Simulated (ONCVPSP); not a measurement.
**Run report: Ru, pseudopotential generation**

- system: ruthenium (Ru, Z = 44), core [Ar] 3d10 4s2, reference valence 4p6 4d7 (an ion of charge +1), valence charge 14.
- method: ONCV potential, LDA (Perdew-Zunger), scalar-relativistic, made with ONCVPSP 4.0.1

**Input**
```
# ATOM AND REFERENCE CONFIGURATION
# atsym  z   nc   nv     iexc    psfile
  Ru 44.00    7    2        3      upf
#
#   n    l    f
    1    0    2.00
    2    0    2.00
    2    1    6.00
    3    0    2.00
    3    1    6.00
    3    2   10.00
    4    0    2.00
    4    1    6.00
    4    2    7.00
#
# PSEUDOPOTENTIAL AND OPTIMIZATION
# lmax
    2
#
#   l,   rc,      ep,       ncon, nbas, qcut
    0    1.65    0.42    3    6    3.50
    1    1.85    0.00    4    8    9.30
    2    1.30    0.00    3    6    6.30
#
# LOCAL POTENTIAL
# lloc, lpopt,  rc(5),   dvloc0
    4    2    0.95    6.00
#
# VANDERBILT-KLEINMAN-BYLANDER PROJECTORs
# l, nproj, debl
    0    2    2.70
    1    1    3.40
    2    3    3.70
#
# MODEL CORE CHARGE
# icmod, fcfact, rcfact
    4    0.30    0.00
#
# LOG DERIVATIVE ANALYSIS
# epsh1, epsh2, depsh
   -3.00    5.00    0.02
#
# OUTPUT GRID
# rlmax, drl
    6.00    0.01
#
# TEST CONFIGURATIONS
# ncnf
    4
# nvcnf
#   n    l    f
    3
    4    1    6.00
    4    2    7.00
    5    0    1.00
#
    2
    4    1    6.00
    4    2    6.00
#
    2
    4    1    6.00
    4    2    5.00
#
    4
    4    1    6.00
    4    2    6.00
    5    0    1.00
    5    1    1.00
#
```

Hardware: 1 CPU thread, shared host.

Run as:
```bash
oncvpsp.x < Ru.dat > Ru.out
```

**The program's output (extracts)**
```
ONCVPSP  (Optimized Norm-Conservinng Vanderbilt PSeudopotential)
scalar-relativistic version 4.0.1

#   n    l    f        energy (Ha)
    1    0    2.00    -8.0539933E+02
    2    0    2.00    -1.1606041E+02
    2    1    6.00    -1.0404780E+02
    3    0    2.00    -2.0642463E+01
    3    1    6.00    -1.6694901E+01
    3    2   10.00    -1.0321716E+01
    4    0    2.00    -3.0835682E+00
    4    1    6.00    -1.9854144E+00
    4    2    7.00    -4.7049890E-01

Reference configufation results
  iterations    24
  all-electron total energy (Ha)   -4.52599724D+03

Begin loop to  construct optimized pseudo wave functions
and semi-local pseudopoentials for all angular momenta

   Wellstate for l =  0  n =  6
     eigenvalue =   0.4200
     asymptotic potential =   0.9200
     half-point radius =  4.6185

   Wellstate for l =  0  n =  7
     eigenvalue =   3.1200
     asymptotic potential =   3.6200
     half-point radius =  3.3054

Calculating optimized projector #   1

 for l=   0

    Fraction of norm inside rc  0.059842
    Optimizing pswf for qcut=   3.50 a_B^-1,  ecut=   6.13 Ha
    Residual kinetic energy error=  1.47D-03 Ha
 ERROR pspot:  first pseudo wave function has node,          program will stop
 ERROR pspot: try changing psp parameters for this l
```

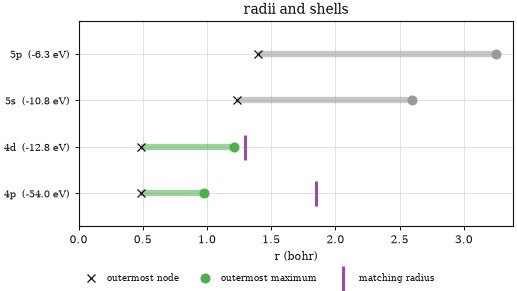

Figure 1. Outer shells of the all-electron reference atom: each bar runs from the outermost node (or the nucleus) to the outermost maximum of u(r); the tick is the radius chosen for the pseudo-wave. Shells without a tick have no pseudo-wave of their own. Levels, nodes and maxima are from ld1.x, scalar-relativistic.

- Radii against the shells: 4p: 1.85 bohr, outside the maximum; 4d: 1.30 bohr, outside the maximum.

**What the run reported**

```
quantity                value
 outcome  ended with an error
```

**Diagnosis**

The generator stopped with the message “ERROR pspot: first pseudo wave function has node, program will stop”. In words: the optimised pseudo-wave of the first projector has a node, so the radial equation cannot be inverted for a potential. It was at work on the s channel when it stopped.

Cost: the ONCVPSP run behind this lasted 0.31 s of wall time on one thread (processor not recorded).
